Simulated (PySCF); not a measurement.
# C₂H₆O₂Si: core binding energies at several levels of theory, part 2 of 3

PySCF 2.14.0. Atoms count from 0. The steps go on from the part before.

### 6 Core holes by ΔSCF: PBE, X2C

What the job is given:

```
{"job": {"kind": "xps", "xc": "PBE"}, "charge": 0, "multiplicity": 1}
C      1.370890     0.896753    -0.180227
C      0.839113    -0.330247    -0.134425
Si    -0.989750    -0.571198     0.050670
O     -1.766126     0.900824     0.152031
O     -1.523487    -1.354494    -1.306605
H      0.737340     1.789648    -0.130805
H      2.448736     1.066865    -0.281098
H      1.506652    -1.199442    -0.197231
H     -1.310671    -1.361435     1.282838
H     -1.901806     1.251937     1.036047
H     -2.470339    -1.512919    -1.361535
```

With the program's defaults for keys left out, this is: delta-SCF UKS PBE, pcX-2 on the ionised atom, pcseg-1 elsewhere, spin-free X2C.

Standard output:

```text
ground state, core basis on atom 0 (C), 135 functions
  cycle   1  E = -519.83323576  |g| = 1.06e+00
  cycle   2  E = -519.07761355  |g| = 2.18e+00
  cycle   3  E = -520.04680629  |g| = 1.87e-01
  cycle   4  E = -520.05375905  |g| = 9.83e-02
  cycle   5  E = -520.05611792  |g| = 2.72e-02
  cycle   6  E = -520.05625476  |g| = 1.60e-02
  cycle   7  E = -520.05632745  |g| = 2.58e-03
  cycle   8  E = -520.05632736  |g| = 1.47e-03
  cycle   9  E = -520.05632845  |g| = 2.20e-04
  E(ground) = -520.05650806 Eh
hole in C 1s of atom 0
  cycle   1  E = -508.83873763  |g| = 1.52e+00
  cycle   2  E = -506.38488249  |g| = 2.41e+00
  cycle   3  E = -508.99806027  |g| = 9.38e-01
  cycle   4  E = -509.30702557  |g| = 4.66e-01
  cycle   5  E = -509.38157357  |g| = 2.17e-01
  cycle   6  E = -509.40266947  |g| = 7.37e-02
  cycle   7  E = -509.40538938  |g| = 2.16e-02
  cycle   8  E = -509.40557792  |g| = 7.48e-03
  cycle   9  E = -509.40559723  |g| = 3.76e-03
  cycle  10  E = -509.40560398  |g| = 8.96e-04
  cycle  11  E = -509.40560535  |g| = 3.32e-04
  E(ion) = -509.40562777 Eh   <S^2> = 0.7733   hole on atom = 1.000   binding energy = 289.825 eV
ground state, core basis on atom 1 (C), 135 functions
  cycle   1  E = -520.05724845  |g| = 7.34e-02
  cycle   2  E = -520.05660959  |g| = 5.25e-02
  cycle   3  E = -520.05599370  |g| = 7.04e-02
  cycle   4  E = -520.05735096  |g| = 4.51e-03
  cycle   5  E = -520.05735704  |g| = 5.04e-04
  cycle   6  E = -520.05735677  |g| = 2.57e-04
  E(ground) = -520.05742512 Eh
hole in C 1s of atom 1
  cycle   1  E = -508.85334228  |g| = 1.53e+00
  cycle   2  E = -506.24872107  |g| = 2.45e+00
  cycle   3  E = -508.96947075  |g| = 9.68e-01
  cycle   4  E = -509.34268376  |g| = 4.28e-01
  cycle   5  E = -509.40746962  |g| = 1.76e-01
  cycle   6  E = -509.41986382  |g| = 7.17e-02
  cycle   7  E = -509.42245762  |g| = 1.56e-02
  cycle   8  E = -509.42257189  |g| = 4.67e-03
  cycle   9  E = -509.42258086  |g| = 2.90e-03
  cycle  10  E = -509.42258577  |g| = 1.06e-03
  cycle  11  E = -509.42258761  |g| = 3.77e-04
  E(ion) = -509.42254605 Eh   <S^2> = 0.7728   hole on atom = 1.000   binding energy = 289.390 eV
ground state, core basis on atom 2 (Si), 146 functions
  cycle   1  E = -520.13746615  |g| = 2.72e-01
  cycle   2  E = -520.13745015  |g| = 6.55e-02
  cycle   3  E = -520.13748595  |g| = 5.48e-02
  cycle   4  E = -520.13801347  |g| = 1.67e-02
  cycle   5  E = -520.13807947  |g| = 4.61e-03
  cycle   6  E = -520.13808436  |g| = 1.05e-03
  cycle   7  E = -520.13808665  |g| = 2.49e-04
  E(ground) = -520.13798393 Eh
hole in Si 1s of atom 2
  cycle   1  E = -451.29212732  |g| = 4.42e+00
  cycle   2  E = -450.86670963  |g| = 2.54e+00
  cycle   3  E = -451.45487718  |g| = 1.30e+00
  cycle   4  E = -452.15990297  |g| = 6.42e-01
  cycle   5  E = -452.31806629  |g| = 2.91e-01
  cycle   6  E = -452.36025917  |g| = 8.19e-02
  cycle   7  E = -452.36312055  |g| = 3.54e-02
  cycle   8  E = -452.36357285  |g| = 1.33e-02
  cycle   9  E = -452.36366032  |g| = 2.22e-03
  cycle  10  E = -452.36365993  |g| = 1.27e-03
  cycle  11  E = -452.36366210  |g| = 2.63e-04
  E(ion) = -452.36359246 Eh   <S^2> = 0.7513   hole on atom = 1.000   binding energy = 1844.235 eV
hole in Si 2p of atom 2
  cycle   1  E = -515.88506120  |g| = 1.24e+00
  cycle   2  E = -515.44106923  |g| = 1.44e+00
  cycle   3  E = -516.04528091  |g| = 5.65e-01
  cycle   4  E = -516.17971465  |g| = 2.31e-01
  cycle   5  E = -516.20191407  |g| = 9.73e-02
  cycle   6  E = -516.20607149  |g| = 4.06e-02
  cycle   7  E = -516.20685502  |g| = 9.69e-03
  cycle   8  E = -516.20689673  |g| = 1.83e-03
  cycle   9  E = -516.20689815  |g| = 1.05e-03
  cycle  10  E = -516.20689736  |g| = 3.69e-04
  E(ion) = -516.20682020 Eh   <S^2> = 0.7515   hole on atom = 1.002   binding energy = 106.972 eV
  2p3/2 = 106.804 eV   2p1/2 = 107.431 eV
ground state, core basis on atom 3 (O), 135 functions
  cycle   1  E = -520.08688458  |g| = 1.15e-01
  cycle   2  E = -520.08642994  |g| = 6.04e-02
  cycle   3  E = -520.08593678  |g| = 8.07e-02
  cycle   4  E = -520.08710875  |g| = 6.72e-03
  cycle   5  E = -520.08712004  |g| = 1.53e-03
  cycle   6  E = -520.08711936  |g| = 8.81e-04
  cycle   7  E = -520.08712119  |g| = 1.47e-04
  E(ground) = -520.08686512 Eh
hole in O 1s of atom 3
  cycle   1  E = -499.52220568  |g| = 2.24e+00
  cycle   2  E = -496.99729708  |g| = 2.78e+00
  cycle   3  E = -499.91975090  |g| = 8.88e-01
  cycle   4  E = -500.24639112  |g| = 4.17e-01
  cycle   5  E = -500.30347642  |g| = 2.48e-01
  cycle   6  E = -500.32465191  |g| = 1.12e-01
  cycle   7  E = -500.33111086  |g| = 2.52e-02
  cycle   8  E = -500.33137886  |g| = 1.24e-02
  cycle   9  E = -500.33144782  |g| = 1.07e-03
  cycle  10  E = -500.33144875  |g| = 4.10e-04
  E(ion) = -500.33139640 Eh   <S^2> = 0.7563   hole on atom = 1.000   binding energy = 537.574 eV
```

It took 30 s on 1 thread of Arm Neoverse N1, shared host; peak memory 0.53 GiB.

Binding energies by hole, beside the orbital energy of the ground state; the difference holds orbital relaxation and, for a density functional, its self-interaction error:

| hole | stands for | environment | ΔSCF (eV; 2p as the shell's mean) | −ε (eV) | ⟨S²⟩ |
| --- | --- | --- | --- | --- | --- |
| C1s on C0 | C0 | terminal =CH2 carbon | 289.83 | 269.4 | 0.773 |
| C1s on C1 | C1 | alkene CH | 289.39 | 269.0 | 0.773 |
| Si1s on Si2 | Si2 | silicon bonded to C, 2 O, H | 1844.24 | 1784.1 | 0.751 |
| Si2p on Si2 | Si2 | silicon bonded to C, 2 O, H | 107.01 | 94.5 | 0.752 |
| O1s on O3 | O3, O4 | oxygen bonded to Si, H | 537.57 | 510.6 | 0.756 |

Each hole run stands for the others of its class of like atoms.

With the spin-orbit splitting: Si2 2p3/2 106.80, 2p1/2 107.43 eV. The table gives each 2p level as the mean over the whole 2p shell (two parts 2p3/2, one part 2p1/2), which differs a little from the single hole in the log.

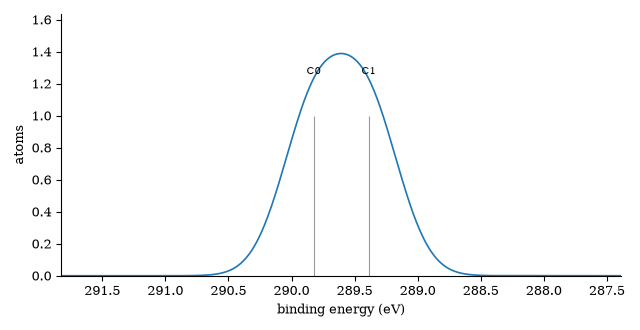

The C1s photoelectron lines, weighted by the number of atoms. Lines are broadened to a width of 0.60 eV (Gaussian).

### 7 Core-electron binding energies: HF, X2C

The job, as its differences from that of step 6:

```diff
@@ -1,2 +1,2 @@
-{"job": {"kind": "xps", "xc": "PBE"}, "charge": 0, "multiplicity": 1}
+{"job": {"kind": "xps", "xc": "HF"}, "charge": 0, "multiplicity": 1}
 C      1.370890     0.896753    -0.180227
```

Level: delta-SCF UKS HF, pcX-2 on the ionised atom, pcseg-1 elsewhere, spin-free X2C.

Standard output:

```text
ground state, core basis on atom 0 (C), 135 functions
  cycle   1  E = -518.47570885  |g| = 6.60e-01
  cycle   2  E = -518.55388040  |g| = 3.66e-01
  cycle   3  E = -518.57902600  |g| = 6.39e-02
  cycle   4  E = -518.58026672  |g| = 8.78e-03
  cycle   5  E = -518.58030015  |g| = 2.21e-03
  cycle   6  E = -518.58030204  |g| = 8.53e-04
  cycle   7  E = -518.58030239  |g| = 2.60e-04
  E(ground) = -518.58030239 Eh
hole in C 1s of atom 0
  cycle   1  E = -507.33104592  |g| = 1.49e+00
  cycle   2  E = -507.64778471  |g| = 8.68e-01
  cycle   3  E = -507.89511556  |g| = 1.26e-01
  cycle   4  E = -507.90347232  |g| = 3.88e-02
  cycle   5  E = -507.90486557  |g| = 2.30e-02
  cycle   6  E = -507.90646943  |g| = 1.62e-02
  cycle   7  E = -507.90759338  |g| = 1.33e-02
  cycle   8  E = -507.90849181  |g| = 1.06e-02
  cycle   9  E = -507.90960366  |g| = 4.20e-03
  cycle  10  E = -507.90971921  |g| = 1.11e-03
  cycle  11  E = -507.90972260  |g| = 4.87e-04
  E(ion) = -507.90972260 Eh   <S^2> = 0.9773   hole on atom = 1.000   binding energy = 290.361 eV
ground state, core basis on atom 1 (C), 135 functions
  cycle   1  E = -518.58258515  |g| = 2.68e-02
  cycle   2  E = -518.58266032  |g| = 5.10e-03
  cycle   3  E = -518.58266589  |g| = 2.96e-03
  cycle   4  E = -518.58266797  |g| = 3.20e-04
  E(ground) = -518.58266797 Eh
hole in C 1s of atom 1
  cycle   1  E = -507.35781812  |g| = 1.49e+00
  cycle   2  E = -507.66854795  |g| = 8.74e-01
  cycle   3  E = -507.92193544  |g| = 1.28e-01
  cycle   4  E = -507.92978272  |g| = 3.53e-02
  cycle   5  E = -507.93089677  |g| = 2.08e-02
  cycle   6  E = -507.93209366  |g| = 1.51e-02
  cycle   7  E = -507.93292398  |g| = 1.19e-02
  cycle   8  E = -507.93376353  |g| = 9.11e-03
  cycle   9  E = -507.93450155  |g| = 3.79e-03
  cycle  10  E = -507.93461363  |g| = 1.16e-03
  cycle  11  E = -507.93461655  |g| = 5.47e-04
  cycle  12  E = -507.93461697  |g| = 1.95e-04
  E(ion) = -507.93461697 Eh   <S^2> = 0.9334   hole on atom = 1.000   binding energy = 289.748 eV
ground state, core basis on atom 2 (Si), 146 functions
  cycle   1  E = -518.66612439  |g| = 8.10e-02
  cycle   2  E = -518.66662437  |g| = 1.16e-02
  cycle   3  E = -518.66665238  |g| = 3.59e-03
  cycle   4  E = -518.66665589  |g| = 9.60e-04
  cycle   5  E = -518.66665633  |g| = 3.41e-04
  E(ground) = -518.66665633 Eh
hole in Si 1s of atom 2
  cycle   1  E = -449.69316824  |g| = 4.32e+00
  cycle   2  E = -450.60938404  |g| = 1.01e+00
  cycle   3  E = -450.71645825  |g| = 1.40e-01
  cycle   4  E = -450.72285573  |g| = 5.51e-02
  cycle   5  E = -450.72410746  |g| = 9.13e-03
  cycle   6  E = -450.72418522  |g| = 3.81e-03
  cycle   7  E = -450.72420658  |g| = 1.51e-03
  cycle   8  E = -450.72421101  |g| = 7.25e-04
  cycle   9  E = -450.72421214  |g| = 4.53e-04
  E(ion) = -450.72421214 Eh   <S^2> = 0.7537   hole on atom = 1.000   binding energy = 1848.808 eV
hole in Si 2p of atom 2
  cycle   1  E = -514.41127269  |g| = 1.21e+00
  cycle   2  E = -514.67606428  |g| = 4.26e-01
  cycle   3  E = -514.71622205  |g| = 6.67e-02
  cycle   4  E = -514.71808879  |g| = 2.70e-02
  cycle   5  E = -514.71850959  |g| = 7.82e-03
  cycle   6  E = -514.71859350  |g| = 3.78e-03
  cycle   7  E = -514.71862086  |g| = 1.64e-03
  cycle   8  E = -514.71862692  |g| = 9.03e-04
  cycle   9  E = -514.71862919  |g| = 6.46e-04
  cycle  10  E = -514.71863106  |g| = 5.74e-04
  cycle  11  E = -514.71863270  |g| = 5.38e-04
  cycle  12  E = -514.71863643  |g| = 4.76e-04
  E(ion) = -514.71863643 Eh   <S^2> = 0.7589   hole on atom = 1.002   binding energy = 107.431 eV
  2p3/2 = 107.247 eV   2p1/2 = 107.842 eV
ground state, core basis on atom 3 (O), 135 functions
  cycle   1  E = -518.61367565  |g| = 3.61e-02
  cycle   2  E = -518.61379577  |g| = 8.09e-03
  cycle   3  E = -518.61380588  |g| = 4.55e-03
  cycle   4  E = -518.61380956  |g| = 5.72e-04
  cycle   5  E = -518.61380974  |g| = 1.75e-04
  E(ground) = -518.61380974 Eh
hole in O 1s of atom 3
  cycle   1  E = -498.04056620  |g| = 2.20e+00
  cycle   2  E = -498.57462633  |g| = 1.13e+00
  cycle   3  E = -498.83702474  |g| = 9.77e-02
  cycle   4  E = -498.83971128  |g| = 2.20e-02
  cycle   5  E = -498.84004214  |g| = 1.34e-02
  cycle   6  E = -498.84019354  |g| = 4.93e-03
  cycle   7  E = -498.84022227  |g| = 1.38e-03
  cycle   8  E = -498.84022454  |g| = 5.68e-04
  cycle   9  E = -498.84022489  |g| = 2.45e-04
  E(ion) = -498.84022489 Eh   <S^2> = 0.7678   hole on atom = 1.000   binding energy = 538.067 eV
```

Run time: 31 s. Hardware: 1 thread of Arm Neoverse N1, shared host; peak memory 0.53 GiB.

Binding energies by hole, beside the orbital energy of the ground state; the difference holds orbital relaxation and, for a density functional, its self-interaction error:

| hole | stands for | environment | ΔSCF (eV; 2p as the shell's mean) | −ε (eV) | ⟨S²⟩ |
| --- | --- | --- | --- | --- | --- |
| C1s on C0 | C0 | terminal =CH2 carbon | 290.36 (doubtful) | 306.1 | 0.977 |
| C1s on C1 | C1 | alkene CH | 289.75 (doubtful) | 305.4 | 0.933 |
| Si1s on Si2 | Si2 | silicon bonded to C, 2 O, H | 1848.81 | 1876.9 | 0.754 |
| Si2p on Si2 | Si2 | silicon bonded to C, 2 O, H | 107.45 | 115.8 | 0.759 |
| O1s on O3 | O3, O4 | oxygen bonded to Si, H | 538.07 | 559.8 | 0.768 |

Each hole run stands for the others of its class of like atoms.

Doubtful: the ion did not converge, its hole moved, or its ⟨S²⟩ is well above 0.75.

With the spin-orbit splitting: Si2 2p3/2 107.25, 2p1/2 107.84 eV. The table gives each 2p level as the mean over the whole 2p shell (two parts 2p3/2, one part 2p1/2), which differs a little from the single hole in the log.

### 8 X-ray photoelectron lines: SCAN, X2C

The job, as its differences from that of step 7:

```diff
@@ -1,2 +1,2 @@
-{"job": {"kind": "xps", "xc": "HF"}, "charge": 0, "multiplicity": 1}
+{"job": {"kind": "xps", "basis": "pcX-1"}, "charge": 0, "multiplicity": 1}
 C      1.370890     0.896753    -0.180227
```

With the program's defaults for keys left out, this is: delta-SCF UKS SCAN, pcX-1 on the ionised atom, pcseg-1 elsewhere, spin-free X2C.

Standard output:

```text
ground state, core basis on atom 0 (C), 114 functions
  cycle   1  E = -520.16533918  |g| = 9.64e-01
  cycle   2  E = -519.78083877  |g| = 1.69e+00
  cycle   3  E = -520.34347362  |g| = 1.42e-01
  cycle   4  E = -520.34785036  |g| = 5.46e-02
  cycle   5  E = -520.34860989  |g| = 1.52e-02
  cycle   6  E = -520.34864759  |g| = 9.93e-03
  cycle   7  E = -520.34867237  |g| = 1.68e-03
  cycle   8  E = -520.34867291  |g| = 1.02e-03
  cycle   9  E = -520.34867372  |g| = 1.57e-04
  E(ground) = -520.39124334 Eh
hole in C 1s of atom 0
  cycle   1  E = -509.09596338  |g| = 1.50e+00
  cycle   2  E = -507.10909100  |g| = 2.15e+00
  cycle   3  E = -509.31827826  |g| = 8.62e-01
  cycle   4  E = -509.60061240  |g| = 3.74e-01
  cycle   5  E = -509.65207726  |g| = 1.80e-01
  cycle   6  E = -509.66642607  |g| = 5.24e-02
  cycle   7  E = -509.66780829  |g| = 1.79e-02
  cycle   8  E = -509.66796543  |g| = 6.34e-03
  cycle   9  E = -509.66799895  |g| = 4.56e-03
  cycle  10  E = -509.66801998  |g| = 2.12e-03
  cycle  11  E = -509.66803052  |g| = 9.64e-04
  cycle  12  E = -509.66803196  |g| = 3.49e-04
  E(ion) = -509.70950725 Eh   <S^2> = 0.7994   hole on atom = 1.000   binding energy = 290.665 eV
ground state, core basis on atom 1 (C), 114 functions
  cycle   1  E = -520.34748190  |g| = 6.11e-02
  cycle   2  E = -520.34388683  |g| = 1.29e-01
  cycle   3  E = -520.34839099  |g| = 6.14e-03
  cycle   4  E = -520.34840161  |g| = 3.79e-03
  cycle   5  E = -520.34840441  |g| = 1.52e-03
  cycle   6  E = -520.34840509  |g| = 2.59e-04
  E(ground) = -520.39114005 Eh
hole in C 1s of atom 1
  cycle   1  E = -509.11270648  |g| = 1.51e+00
  cycle   2  E = -508.27569447  |g| = 1.88e+00
  cycle   3  E = -509.58329064  |g| = 4.82e-01
  cycle   4  E = -509.64738276  |g| = 2.95e-01
  cycle   5  E = -509.68375031  |g| = 6.64e-02
  cycle   6  E = -509.68545703  |g| = 2.30e-02
  cycle   7  E = -509.68573595  |g| = 7.05e-03
  cycle   8  E = -509.68581432  |g| = 3.38e-03
  cycle   9  E = -509.68584169  |g| = 3.43e-03
  cycle  10  E = -509.68585410  |g| = 1.29e-03
  cycle  11  E = -509.68585854  |g| = 4.45e-04
  E(ion) = -509.72757827 Eh   <S^2> = 0.7940   hole on atom = 1.000   binding energy = 290.170 eV
ground state, core basis on atom 2 (Si), 126 functions
  cycle   1  E = -520.44969393  |g| = 1.86e-01
  cycle   2  E = -520.44856818  |g| = 8.23e-02
  cycle   3  E = -520.44684021  |g| = 1.10e-01
  cycle   4  E = -520.45019139  |g| = 1.38e-02
  cycle   5  E = -520.45023167  |g| = 4.94e-03
  cycle   6  E = -520.45023516  |g| = 7.36e-04
  cycle   7  E = -520.45023548  |g| = 1.88e-04
  E(ground) = -520.45054046 Eh
hole in Si 1s of atom 2
  cycle   1  E = -451.49344659  |g| = 4.35e+00
  cycle   2  E = -451.54711125  |g| = 2.15e+00
  cycle   3  E = -451.99446887  |g| = 1.01e+00
  cycle   4  E = -452.42935146  |g| = 4.60e-01
  cycle   5  E = -452.51751698  |g| = 1.70e-01
  cycle   6  E = -452.53257308  |g| = 5.02e-02
  cycle   7  E = -452.53351731  |g| = 2.55e-02
  cycle   8  E = -452.53375354  |g| = 9.18e-03
  cycle   9  E = -452.53379220  |g| = 2.46e-03
  cycle  10  E = -452.53379461  |g| = 1.25e-03
  cycle  11  E = -452.53379538  |g| = 2.73e-04
  E(ion) = -452.54203612 Eh   <S^2> = 0.7519   hole on atom = 1.000   binding energy = 1847.885 eV
hole in Si 2p of atom 2
  cycle   1  E = -516.15608817  |g| = 1.23e+00
  cycle   2  E = -515.97173885  |g| = 1.16e+00
  cycle   3  E = -516.35915332  |g| = 4.58e-01
  cycle   4  E = -516.45516952  |g| = 1.61e-01
  cycle   5  E = -516.46610365  |g| = 6.12e-02
  cycle   6  E = -516.46785379  |g| = 2.68e-02
  cycle   7  E = -516.46818853  |g| = 7.34e-03
  cycle   8  E = -516.46820561  |g| = 3.79e-03
  cycle   9  E = -516.46821176  |g| = 8.55e-04
  cycle  10  E = -516.46821307  |g| = 5.21e-04
  cycle  11  E = -516.46821339  |g| = 1.76e-04
  E(ion) = -516.47906647 Eh   <S^2> = 0.7518   hole on atom = 1.003   binding energy = 108.069 eV
  2p3/2 = 107.901 eV   2p1/2 = 108.525 eV
ground state, core basis on atom 3 (O), 114 functions
  cycle   1  E = -520.34985464  |g| = 3.92e-02
  cycle   2  E = -520.34972120  |g| = 4.17e-02
  cycle   3  E = -520.35007288  |g| = 1.56e-02
  cycle   4  E = -520.35012196  |g| = 4.60e-03
  cycle   5  E = -520.35012586  |g| = 2.04e-03
  cycle   6  E = -520.35012731  |g| = 2.71e-04
  E(ground) = -520.38938314 Eh
hole in O 1s of atom 3
  cycle   1  E = -499.75676344  |g| = 2.21e+00
  cycle   2  E = -498.42906656  |g| = 2.41e+00
  cycle   3  E = -500.33373138  |g| = 6.71e-01
  cycle   4  E = -500.49140818  |g| = 3.52e-01
  cycle   5  E = -500.54252790  |g| = 1.48e-01
  cycle   6  E = -500.55003640  |g| = 5.91e-02
  cycle   7  E = -500.55181557  |g| = 1.22e-02
  cycle   8  E = -500.55185147  |g| = 1.01e-02
  cycle   9  E = -500.55190461  |g| = 1.37e-03
  cycle  10  E = -500.55190485  |g| = 4.23e-04
  E(ion) = -500.59303766 Eh   <S^2> = 0.7609   hole on atom = 1.000   binding energy = 538.686 eV
```

It took 38 s on 1 thread of Arm Neoverse N1, shared host; peak memory 0.53 GiB.

The holes in one table. −ε is the ground-state orbital energy:

| hole | stands for | environment | ΔSCF (eV; 2p as the shell's mean) | −ε (eV) | ⟨S²⟩ |
| --- | --- | --- | --- | --- | --- |
| C1s on C0 | C0 | terminal =CH2 carbon | 290.66 | 273.8 | 0.799 |
| C1s on C1 | C1 | alkene CH | 290.17 | 273.4 | 0.794 |
| Si1s on Si2 | Si2 | silicon bonded to C, 2 O, H | 1847.88 | 1794.2 | 0.752 |
| Si2p on Si2 | Si2 | silicon bonded to C, 2 O, H | 108.11 | 97.0 | 0.752 |
| O1s on O3 | O3, O4 | oxygen bonded to Si, H | 538.69 | 516.3 | 0.761 |

Each hole run stands for the others of its class of like atoms.

With the spin-orbit splitting: Si2 2p3/2 107.90, 2p1/2 108.53 eV. The table gives each 2p level as the mean over the whole 2p shell (two parts 2p3/2, one part 2p1/2), which differs a little from the single hole in the log.

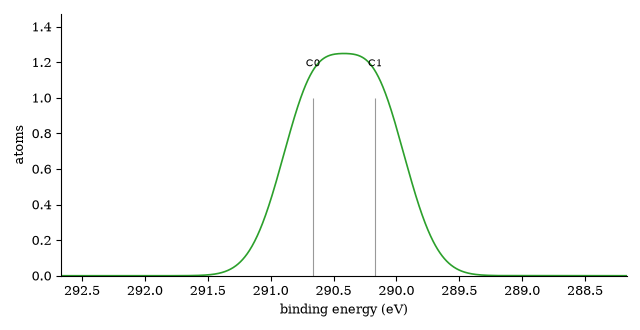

The C1s photoelectron lines, weighted by the number of atoms. Lines are broadened to a width of 0.60 eV (Gaussian).

(Continued in part 3 of 3.)
